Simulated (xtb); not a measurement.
**GFN2-xTB run of C2H9OSi2 (SMILES CO[CH][SiH2][SiH3])**

We compute a structure relaxation of C2H9OSi2. 

The calculation is run with xtb 6.7.1 later snapshot.

7 further runs of the same task are left out: 7 set aside as unsound or not needed.

### 1 Starting point

The species is C2H9OSi2 (14 atoms), meant as a doublet with charge 0. SMILES: `CO[CH][SiH2][SiH3]`. The coordinates come from a GFN2-xTB relaxation. This is one conformer, not always the lowest. The run starts from this shape.

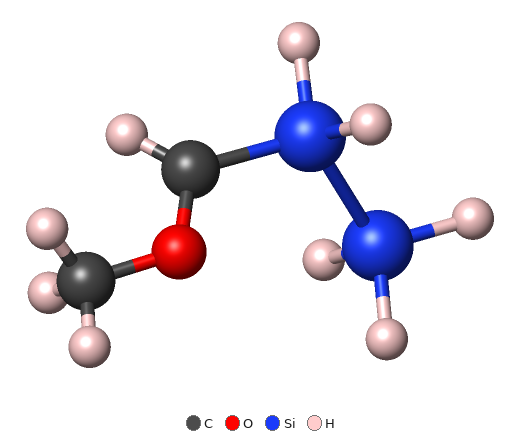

Viewed from a chosen angle; carbon dark grey, oxygen red, silicon blue, hydrogen pink.

### 2 A structure relaxation at GFN2-xTB

Contents of xcontrol:

```
$chrg 0
$spin 1
$end
```

Contents of start.xyz:

```xyz
14

C     -1.961300     1.231380     1.302310
O     -0.884870     0.360140     1.070520
C      0.221700     0.899760     0.489720
Si     1.565400    -0.236310    -0.054590
Si     0.858200    -1.781920    -1.637090
H     -1.667700     2.054660     1.963080
H     -2.337840     1.651250     0.362070
H     -2.746220     0.646060     1.778810
H      0.160720     1.949840     0.234340
H      2.112630    -0.948760     1.113810
H      2.622010     0.655810    -0.550670
H     -0.217020    -2.646080    -1.141340
H      1.935600    -2.678090    -2.071030
H      0.338690    -1.157750    -2.859960
```

Started as:

```
$ xtb start.xyz --input xcontrol --opt vtight > xtb.out
```

Standard output:

```text
* xtb version 6.7.1
[...]
          :  # basis functions                  41          :
[...]
          :  # electrons                        31          :
[...]
          :  Hamiltonian                  GFN2-xTB          :
[...]
          :  net charge                          0          :
          :  unpaired electrons                  1          :
[...]
   *** convergence criteria satisfied after 13 iterations ***
[...]
   *** GEOMETRY OPTIMIZATION CONVERGED AFTER 60 ITERATIONS ***
[...]
   *** convergence criteria satisfied after 3 iterations ***
[...]
         ::                     SUMMARY                     ::
         :::::::::::::::::::::::::::::::::::::::::::::::::::::
         :: total energy             -16.301541895065 Eh    ::
         :: gradient norm              0.000025386875 Eh/a0 ::
         :: HOMO-LUMO gap              2.709279938735 eV    ::
         ::.................................................::
         :: SCC energy               -16.455841602301 Eh    ::
         :: -> isotropic ES            0.027516023990 Eh    ::
         :: -> anisotropic ES          0.003340907632 Eh    ::
         :: -> anisotropic XC          0.006480168621 Eh    ::
         :: -> dispersion             -0.008680703858 Eh    ::
         :: repulsion energy           0.154299707237 Eh    ::
         :: add. restraining           0.000000000000 Eh    ::
         :: total charge              -0.000000000000 e     ::
         :::::::::::::::::::::::::::::::::::::::::::::::::::::
[...]
        16        1.0000           -0.2927102              -7.9650 (HOMO)
        17                         -0.1931460              -5.2558 (LUMO)
[...]
     #   Z          covCN         q      C6AA      α(0)
     1   6          3.653     0.042    20.167     6.449
     2   8          1.708    -0.255    18.221     5.763
     3   6          2.690    -0.056    29.377     8.870
     4  14          3.657     0.342   101.436    19.306
     5  14          3.692     0.367   100.551    19.207
     6   1          0.924     0.043     2.413     2.429
     7   1          0.924     0.040     2.447     2.447
     8   1          0.925     0.058     2.224     2.332
     9   1          0.925     0.007     2.941     2.682
    10   1          0.915    -0.105     5.749     3.750
    11   1          0.917    -0.125     6.524     3.995
    12   1          0.918    -0.116     6.162     3.882
    13   1          0.917    -0.123     6.432     3.967
    14   1          0.917    -0.119     6.282     3.920
[...]
molecular dipole:
                 x           y           z       tot (Debye)
 q only:       -0.272       0.321       0.041
   full:       -0.557       0.568       0.162       2.063
molecular quadrupole (traceless):
[...]
          | TOTAL ENERGY              -16.301541895065 Eh   |
          | GRADIENT NORM               0.000025386875 Eh/α |
          | HOMO-LUMO GAP               2.709279938735 eV   |
           -------------------------------------------------
[...]
```

Standard error:

```text
normal termination of xtb
```

Wall time 0.27 s (1 thread of Arm Neoverse V2, shared host).

The path in brief:

```tsv
step	energy from the first frame kept (eV)
0	0.0000
3	-0.0001
6	-0.0002
9	-0.0003
12	-0.0003
15	-0.0004
18	-0.0004
21	-0.0005
24	-0.0005
27	-0.0005
30	-0.0005
33	-0.0005
36	-0.0005
39	-0.0006
42	-0.0006
45	-0.0006
48	-0.0006
51	-0.0006
54	-0.0006
57	-0.0006
59	-0.0006
```

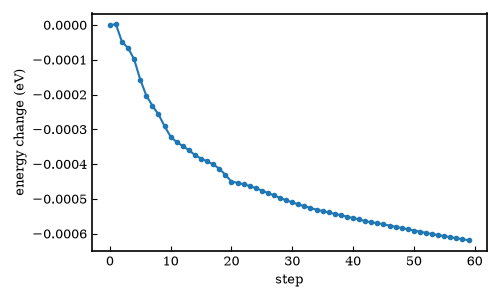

Energy along the run.

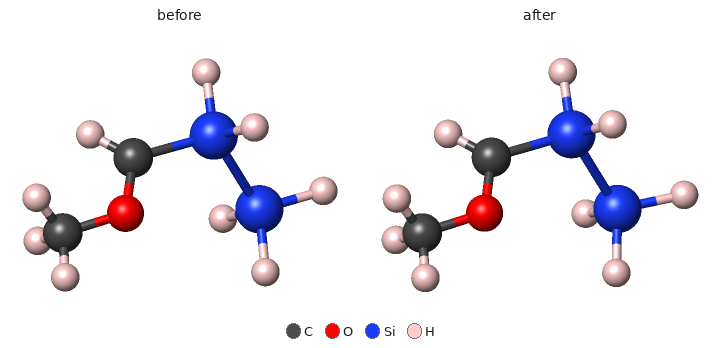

Before and after, at one scale.

After the run. Bond lengths: C1–O2 1.404 Å, O2–C3 1.361 Å, C3–Si4 1.842 Å, Si4–Si5 2.321 Å, C1–H6 1.096 Å, C1–H7 1.096 Å, C1–H8 1.089 Å, C3–H9 1.082 Å, Si4–H10 1.474 Å, Si4–H11 1.469 Å, Si5–H12 1.466 Å, Si5–H13 1.467 Å, Si5–H14 1.468 Å. Some angles: C1–O2–C3 116.6°, O2–C3–Si4 118.2°, C3–Si4–Si5 112.6°, O2–C1–H6 111.1°, O2–C1–H7 111.1°, O2–C1–H8 106.9°, O2–C3–H9 116.1°, Si4–C3–H9 124.9°, C3–Si4–H10 109.7°, C3–Si4–H11 104.5°.

### 3 Outcome

Level: GFN2-xTB.

| quantity | value |
| --- | --- |
| total energy at the end | -16.30154 Eh |
| dipole moment | 2.06 D |
| HOMO energy (partly filled) | -7.96 eV |
| LUMO energy | -5.26 eV |
| dispersion energy | -22.79 kJ/mol |
| mean polarisability (D4 model) | 89.0 bohr³ |

At the final geometry: Bond lengths: C1–O2 1.404 Å, O2–C3 1.361 Å, C3–Si4 1.842 Å, Si4–Si5 2.321 Å, C1–H6 1.096 Å, C1–H7 1.096 Å, C1–H8 1.089 Å, C3–H9 1.082 Å, Si4–H10 1.474 Å, Si4–H11 1.469 Å, Si5–H12 1.466 Å, Si5–H13 1.467 Å, Si5–H14 1.468 Å. Some angles: C1–O2–C3 116.6°, O2–C3–Si4 118.2°, C3–Si4–Si5 112.6°, O2–C1–H6 111.1°, O2–C1–H7 111.1°, O2–C1–H8 106.9°, O2–C3–H9 116.1°, Si4–C3–H9 124.9°, C3–Si4–H10 109.7°, C3–Si4–H11 104.5°. The optimisation took 60 steps and changed the energy by -0.001 eV.
